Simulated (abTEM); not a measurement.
# How Al₂Pt diffracts electrons along [001]

Al₂Pt (space group Fm3̄m, No. 225); a = 5.948 Å. A parallel beam of 100 keV electrons enters along [001]; the intensities behind ever thicker crystals come from a multislice simulation (abTEM), averaged over 3 snapshots of vibrating atoms. Each diffracted beam stands for itself alone; its equivalents by symmetry are as strong.

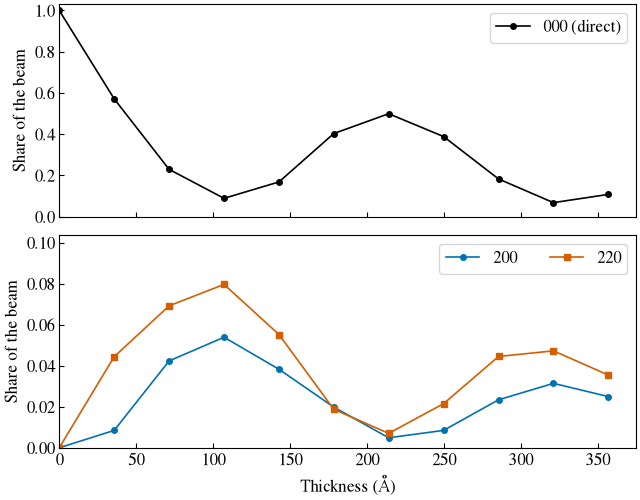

The direct beam falls to 9 % near 107 Å and is back at 50 % near 214 Å. This swing comes from repeated scattering: what leaves the direct beam returns to it further down. The strongest diffracted beam, 220, reaches 8.0 % at 107 Å. The potential includes the change by bonding. With free atoms instead, the largest difference among the thicknesses shown is on 000 at 286 Å: 19.6 instead of 18.3 %. The structure is taken as given: this run doesn't tell whether it is the form that the compound takes at room conditions.

Cost of the run (abTEM, diffraction pattern, Al2Pt): 65 s of wall time on 1 thread of Intel Xeon at 2.80GHz (Skylake/Cascade Lake), shared host.
